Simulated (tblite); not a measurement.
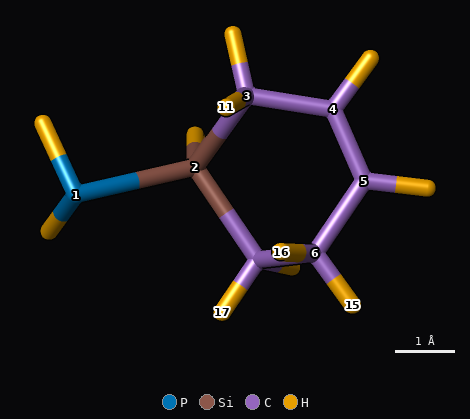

*The structure (stick view, seen at a tilt; atoms are numbered from 1 in the order of the input).*

Bond lengths as drawn: C–C 1.33 to 1.54 Å, C–H 1.08 to 1.09 Å, C–Si 1.91 Å, H–P 1.38 Å, H–Si 1.48 Å and P–Si 2.25 Å.

## Relaxed scan of C5H11PSi

The run: relaxed scan of C5H11PSi. Method and program: GFN2-xTB relaxed scan under a harmonic restraint, gas phase (tblite 0.8.0).

**Input file**
```
{"job": {"xc": "GFN2-xTB", "basis": "xTB", "coordinate": [["t", [8, 1, 7, 0], 0.3333333333333333], ["t", [1, 7, 8, 0], 0.3333333333333333], ["t", [7, 8, 1, 0], 0.3333333333333333]], "kind": "drive"}, "charge": 0, "multiplicity": 1}
P      2.749294     0.437545    -0.999438
Si     1.096790    -0.207650     0.382533
C      0.029021     1.321948     0.802016
C     -1.374337     0.880408     1.044418
C     -2.005460     0.042288     0.234546
C     -1.349218    -0.555300    -0.970992
C     -0.091714    -1.345471    -0.581943
H      3.456280    -0.745229    -0.885848
H      3.498081     1.051789    -0.012498
H      1.541218    -0.864573     1.627251
H      0.052923     1.997542    -0.058436
H      0.409197     1.880078     1.655471
H     -1.872559     1.269602     1.921266
H     -3.026124    -0.247302     0.438705
H     -2.049416    -1.209162    -1.494538
H     -1.058469     0.242433    -1.662043
H      0.373624    -1.746283    -1.483371
H     -0.387890    -2.196346     0.031245
```

The first line tells a small driver script what to run in tblite; the rest is the geometry in Å.

Launch command:
```bash
OMP_NUM_THREADS=1 python <driver script> task.json out
```

**Output**
```
point  coordinate     E/eV
  0    -52.200     -558.51447
  1    -40.200     -558.30669
  2    -21.700     -557.77047
  3     -0.500     -557.42567
  4     21.500     -557.67652
  5     40.300     -558.23298
  6     52.100     -558.43764
  7     60.100     -558.25947
```

**Key numbers**

```json
{"quantity": "outcome", "value": "converged"}
{"quantity": "hardware", "value": "1 CPU thread, shared host"}
{"quantity": "wall time", "value": "2.7 s"}
{"quantity": "peak memory", "value": "0.18 GiB"}
```

Hardware used: one thread of Intel Xeon 6975P-C. The machine was shared with other jobs.
